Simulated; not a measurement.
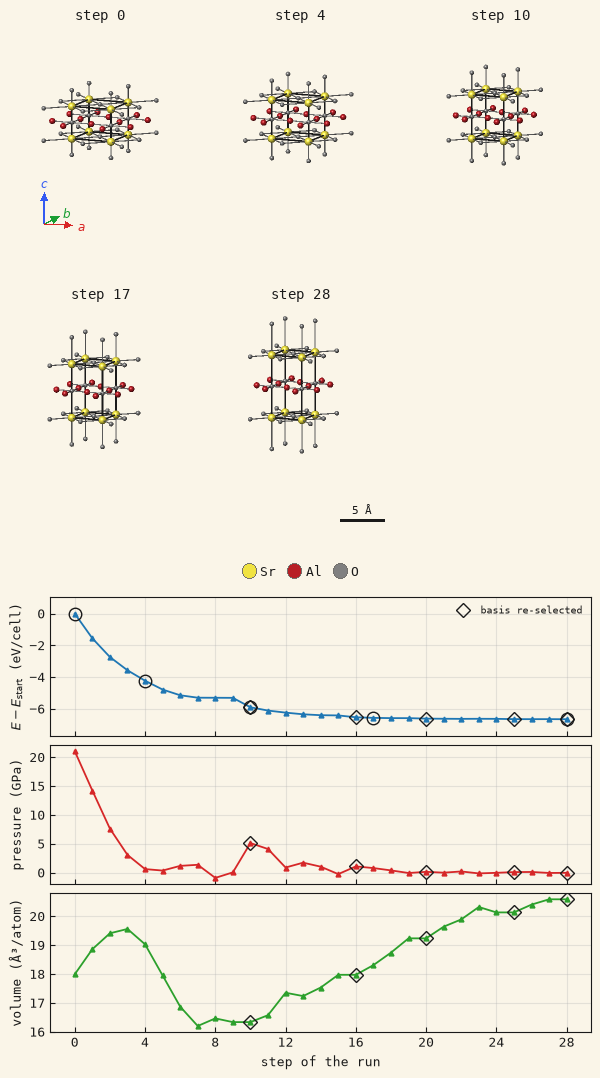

Frames of a relaxation of solid SrAl$_{2}$O$_{2}$ (a generated structure, set up in P4/mmm) (coarse preliminary run), marked on the history of the run. Style: ball-and-stick. Shown: the cell of the calculation, slightly off an axis.

Level of theory: DFT PBE, scalar-relativistic, plane waves, PAW. Settings: plane-wave cutoff 420 eV; k-point mesh 4 × 4 × 4; occupations gaussian; smearing width 0.1 eV; no spin polarisation; cell and atoms relaxed; force threshold 0.04 eV/Å; at most 70 steps.

> What happens along the run?

The energy falls by 6.655 eV per cell of the calculation in 23 accepted moves (28 points after the start). All forces vanish by symmetry, so only the cell relaxes. The pressure goes from 21.04 to −0.03 GPa. The SCF was repeated 5 times at an unchanged geometry on a basis and grid sized afresh for the cell, which shifted the energy by 0.594 eV per cell of the calculation at most. No atom moves by more than 0.005 Å relative to the cell. The drawn cell changes as follows: a = b 4.892 → 3.763 Å (−23.1 %), c 3.759 → 7.270 Å (+93.4 %); the volume changes by +14.4 %. Among the contacts that change: O–Sr 1.880 → 3.635 Å, Al–Sr 3.085 → 4.093 Å, O–Sr 3.459 → 2.661 Å, Al–O 2.446 → 1.881 Å. The space group stays P4/mmm (No. 123). Energy changes below include the shifts from bases selected anew. From step 0 to 4: volume +5.8 %, energy −4.227 eV per cell of the calculation. From step 4 to 10: volume −14.2 %, energy −1.675 eV per cell of the calculation. From step 10 to 17: volume +12.1 %, energy −0.667 eV per cell of the calculation. From step 17 to 28: volume +12.4 %, energy −85.6 meV per cell of the calculation.

```csv
step,"E − E(0), meV/atom","pressure, GPa","volume, Å³/atom",note
0,0.00,21.04,17.992,
1,-310.77,14.23,18.859,
2,-546.94,7.63,19.411,
3,-713.95,3.08,19.561,
4,-845.45,0.62,19.030,
5,-957.08,0.37,17.953,
6,-1029.08,1.18,16.873,
7,-1059.72,1.37,16.203,
8,-1060.52,-0.90,16.466,
9,-1061.57,0.05,16.337,
10,-1180.42,5.13,16.337,"same geometry, new basis"
11,-1221.99,4.10,16.577,
12,-1247.91,0.89,17.353,
13,-1268.96,1.73,17.238,
14,-1280.43,1.04,17.533,
15,-1283.23,-0.25,17.974,
16,-1306.57,1.09,17.974,"same geometry, new basis"
17,-1313.90,0.80,18.309,
18,-1317.25,0.39,18.742,
19,-1317.50,-0.06,19.236,
20,-1323.28,0.14,19.236,"same geometry, new basis"
21,-1325.18,0.00,19.640,
22,-1326.49,0.21,19.891,
23,-1325.62,-0.13,20.321,
24,-1326.28,-0.02,20.133,
25,-1329.87,0.10,20.133,"same geometry, new basis"
26,-1330.31,0.12,20.403,
27,-1330.06,-0.05,20.587,
28,-1331.02,-0.03,20.587,"same geometry, new basis"
```

Limits of the set-up: the k-point mesh may be coarse for a cell with partly filled bands.

Timing: the PBE cell relaxation behind this (5 atoms in its input) took 94 s on one thread of Intel Xeon at 2.7 GHz, with a peak memory of 0.39 GiB. Launch command: `dft run input.yaml --threads 1 --pin off --max-ram 2560MiB --backend cpu --events-out ev --progress --plain --runs-dir out`. The host was shared, so the time is rough. The program was a development build.
